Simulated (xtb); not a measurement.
## Energy and gradient calculation, with input and output: C$_{2}$H$_{6}$GeNP

- system: C$_{2}$H$_{6}$GeNP
- method: GFN1-xTB (xtb 6.7.1)

The geometry was optimised with GFN1-xTB.

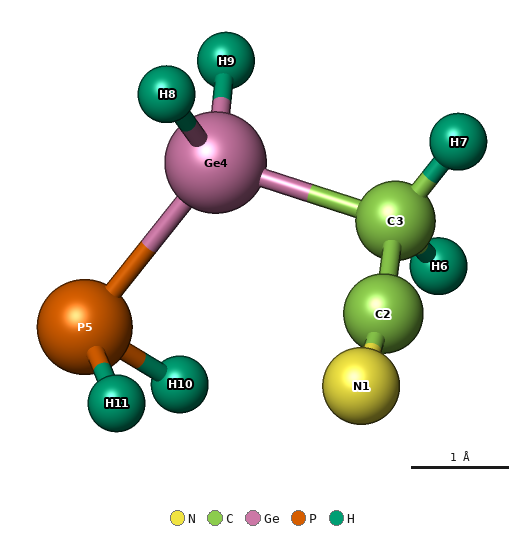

*The structure as given in the input (ball-and-stick view, seen at a tilt; atoms are numbered from 1 in the order of the input). Sticks mark near contacts.*

Results in brief:

| quantity | value |
| --- | --- |
| outcome | converged |
| electrons treated | 28 |
| total energy | −14.931576 hartree |
| dispersion energy | −0.004685 hartree |
| basis functions | 44 |
| largest force | 0.003 eV/Å |
| HOMO | −11.85 eV |
| LUMO | −6.28 eV |
| dipole moment | 3.35 D |
| hardware | 1 thread of AMD EPYC (Zen 5), 64 GiB of memory available, shared host |
| peak memory | 0.071 GiB |

Settings chosen away from the usual ones: method = gfn1-xtb; task = gradient; x = {"accuracy": 100}; geo = {"prev": "A"}. These settings are looser than, or depart from, a standard set-up, so the numbers are not reference values for this system.

Input (mol.xyz):
```
11
start
N      1.68456500    -2.01293000    -0.10606400
C      1.38441100    -1.02291800     0.39275400
C      0.86138600     0.19955700     0.94424200
Ge    -1.04471000     0.28974300     0.34180800
P     -1.25114500     0.29775600    -1.91939700
H      1.42298000     1.05614500     0.56039500
H      0.95965000     0.19599100     2.03112700
H     -1.76574300    -0.84992400     0.97334200
H     -1.63447000     1.51258600     0.96371800
H     -0.16979500     1.16476000    -2.09740800
H     -0.44710800    -0.83077700    -2.08451700
```

Launch command:
```bash
xtb mol.xyz --grad --gfn 1 --uhf 0 --acc 100 --parallel 1 > mol.out 2> xtb.err
```

What the program printed:
```
* xtb version 6.7.1
   ID    Z sym.   atoms
    1    7 N      1
    2    6 C      2, 3
    3   32 Ge     4
    4   15 P      5
    5    1 H      6-11

           -------------------------------------------------
          |                Calculation Setup                |
           -------------------------------------------------

          program call               : xtb mol.xyz --grad --gfn 1 --uhf 0 --acc 100 --parallel 1
          coordinate file            : mol.xyz
          omp threads                :                     1

           -------------------------------------------------
          |                 G F N 1 - x T B                 |
           -------------------------------------------------

      * Hamiltonian:
        H0-scaling (s, p, d)           1.850000    2.250000    2.000000
        zeta-weighting                 0.000000
      * Dispersion:
        s8                             2.400000
        a1                             0.630000
        a2                             5.000000
        s9                             0.000000
      * Repulsion:
        kExp                           1.500000
        rExp                           1.000000
      * Coulomb:
        alpha                          2.000000
        third order                    atomic
        anisotropic                    false
      * Halogen bond correction:
        rad-scale                      1.300000
        damping                        0.440000

          ...................................................
          :                      SETUP                      :
          :.................................................:
          :  # basis functions                  44          :
          :  # atomic orbitals                  42          :
          :  # shells                           24          :
          :  # electrons                        28          :
          :  # halogen bonds                     0          :
          :  max. iterations                   250          :
          :  Hamiltonian                  GFN1-xTB          :
          :  restarted?                      false          :
          :  GBSA solvation                  false          :
          :  PC potential                    false          :
          :  electronic temp.          300.0000000     K    :
          :  accuracy                  100.0000000          :
          :  -> integral cutoff          0.2000000E+02      :
          :  -> integral neglect         0.1000000E-05      :
          :  -> SCF convergence          0.1000000E-03 Eh   :
          :  -> wf. convergence          0.2000000E-02 e    :
          :  Broyden damping             0.4000000          :
          :  net charge                          0          :
          :  unpaired electrons                  0          :
          ...................................................

 iter      E             dE          RMSdq      gap      omega  full diag
   1    -15.0623655 -0.150624E+02  0.653E+00    5.91       0.0  T
   2    -15.1162599 -0.538944E-01  0.384E+00    5.21       1.0  T
   3    -15.1060750  0.101849E-01  0.160E+00    5.05       1.0  T
   4    -15.1210628 -0.149878E-01  0.430E-01    5.56       1.0  T
   5    -15.1235532 -0.249041E-02  0.248E-01    5.51       1.0  T
   6    -15.1256521 -0.209898E-02  0.311E-02    5.57       1.0  T
   7    -15.1256614 -0.929143E-05  0.711E-03    5.57       4.2  T
   8    -15.1256620 -0.549696E-06  0.241E-03    5.57      12.5  T

   *** convergence criteria satisfied after 8 iterations ***

         #    Occupation            Energy/Eh            Energy/eV
      -------------------------------------------------------------
         1        2.0000           -0.7692228             -20.9316
       ...           ...                  ...                  ...
         8        2.0000           -0.5175370             -14.0829
         9        2.0000           -0.4928962             -13.4124
        10        2.0000           -0.4831924             -13.1483
        11        2.0000           -0.4813061             -13.0970
        12        2.0000           -0.4777499             -13.0002
        13        2.0000           -0.4540243             -12.3546
        14        2.0000           -0.4355193             -11.8511 (HOMO)
        15                         -0.2307835              -6.2799 (LUMO)
        16                         -0.2286144              -6.2209
        17                         -0.2227759              -6.0620
        18                         -0.2059871              -5.6052
        19                         -0.1977986              -5.3824
       ...                                ...                  ...
        42                          1.3042065              35.4893
      -------------------------------------------------------------
                  HL-Gap            0.2047357 Eh            5.5711 eV
             Fermi-level           -0.3331514 Eh           -9.0655 eV

 SCC (total)                   0 d,  0 h,  0 min,  0.005 sec
 SCC setup                      ...        0 min,  0.000 sec (  0.940%)
 Dispersion                     ...        0 min,  0.000 sec (  0.522%)
 classical contributions        ...        0 min,  0.000 sec (  0.225%)
 integral evaluation            ...        0 min,  0.001 sec ( 25.513%)
 iterations                     ...        0 min,  0.001 sec ( 26.512%)
 molecular gradient             ...        0 min,  0.002 sec ( 44.880%)
 printout                       ...        0 min,  0.000 sec (  1.275%)

         :::::::::::::::::::::::::::::::::::::::::::::::::::::
         ::                     SUMMARY                     ::
         :::::::::::::::::::::::::::::::::::::::::::::::::::::
         :: total energy             -14.931576058629 Eh    ::
         :: gradient norm              0.000098584491 Eh/a0 ::
         :: HOMO-LUMO gap              5.571142978939 eV    ::
         ::.................................................::
         :: SCC energy               -15.125661979662 Eh    ::
         :: -> electrostatic           0.029427977627 Eh    ::
         :: repulsion energy           0.198771397946 Eh    ::
         :: dispersion energy         -0.004685476912 Eh    ::
         :: halogen bond corr.         0.000000000000 Eh    ::
         :: add. restraining           0.000000000000 Eh    ::
         :: total charge               0.000000000000 e     ::
         :::::::::::::::::::::::::::::::::::::::::::::::::::::

           -------------------------------------------------
          |                Property Printout                |
           -------------------------------------------------

    * Orbital Energies and Occupations

         #    Occupation            Energy/Eh            Energy/eV
      -------------------------------------------------------------
         1        2.0000           -0.7692228             -20.9316
         2        2.0000           -0.7443260             -20.2541
         3        2.0000           -0.6631815             -18.0461
         4        2.0000           -0.6299843             -17.1427
         5        2.0000           -0.5726866             -15.5836
         6        2.0000           -0.5575414             -15.1715
         7        2.0000           -0.5294501             -14.4071
         8        2.0000           -0.5175370             -14.0829
         9        2.0000           -0.4928962             -13.4124
        10        2.0000           -0.4831924             -13.1483
        11        2.0000           -0.4813061             -13.0970
        12        2.0000           -0.4777499             -13.0002
        13        2.0000           -0.4540243             -12.3546
        14        2.0000           -0.4355193             -11.8511 (HOMO)
        15                         -0.2307835              -6.2799 (LUMO)
        16                         -0.2286144              -6.2209
        17                         -0.2227759              -6.0620
        18                         -0.2059871              -5.6052
        19                         -0.1977986              -5.3824
        20                         -0.1868533              -5.0845
        21                         -0.1490374              -4.0555
        22                         -0.1472721              -4.0075
        23                         -0.1367850              -3.7221
        24                         -0.1074250              -2.9232
        25                         -0.0900763              -2.4511
       ...                                ...                  ...
        42                          1.3042065              35.4893
      -------------------------------------------------------------
                  HL-Gap            0.2047357 Eh            5.5711 eV
             Fermi-level           -0.3331514 Eh           -9.0655 eV

  Mulliken/CM5 charges         n(s)   n(p)   n(d)
     1N    -0.32575 -0.45328   1.665  3.661  0.000
     2C     0.21414  0.32723   1.078  2.708  0.000
     3C    -0.13339 -0.21629   1.065  3.068  0.000
     4Ge    0.10638 -0.02922   1.389  2.083  0.422
     5P    -0.01950 -0.21142   1.794  3.191  0.034
     6H     0.06033  0.11721   0.940  0.000  0.000
     7H     0.06809  0.12472   0.932  0.000  0.000
     8H    -0.04349  0.02484   1.043  0.000  0.000
     9H    -0.05085  0.01643   1.051  0.000  0.000
    10H     0.05591  0.14304   0.944  0.000  0.000
    11H     0.06814  0.15674   0.932  0.000  0.000

Wiberg/Mayer (AO) data.
largest (>0.10) Wiberg bond orders for each atom

 ---------------------------------------------------------------------------
     #   Z sym  total        # sym  WBO       # sym  WBO       # sym  WBO
 ---------------------------------------------------------------------------
     1   7 N    3.028 --     2 C    2.807
     2   6 C    3.954 --     1 N    2.807     3 C    1.074
     3   6 C    3.970 --     2 C    1.074     7 H    0.937     6 H    0.932
                             4 Ge   0.880
     4  32 Ge   4.218 --     5 P    1.177     8 H    0.916     9 H    0.914
                             3 C    0.880
     5  15 P    3.142 --     4 Ge   1.177    10 H    0.922    11 H    0.921
     6   1 H    1.003 --     3 C    0.932
     7   1 H    1.001 --     3 C    0.937
     8   1 H    0.996 --     4 Ge   0.916
     9   1 H    0.996 --     4 Ge   0.914
    10   1 H    1.001 --     5 P    0.922
    11   1 H    1.001 --     5 P    0.921
 ---------------------------------------------------------------------------

Topologies differ in total number of bonds
Writing topology from bond orders to xtbtopo.mol

 dipole moment from electron density (au)
     X       Y       Z
   0.0592   1.2477   0.4247  total (Debye):    3.353

           -------------------------------------------------
          | TOTAL ENERGY              -14.931576058629 Eh   |
          | GRADIENT NORM               0.000098584491 Eh/α |
          | HOMO-LUMO GAP               5.571142978939 eV   |
           -------------------------------------------------

------------------------------------------------------------------------
------------------------------------------------------------------------
 total:
 *  cpu-time:     0 d,  0 h,  0 min,  0.009 sec
 * ratio c/w:     1.000 speedup
 SCF:
 *  cpu-time:     0 d,  0 h,  0 min,  0.006 sec
 * ratio c/w:     1.000 speedup
```

Standard error:
```
normal termination of xtb
```
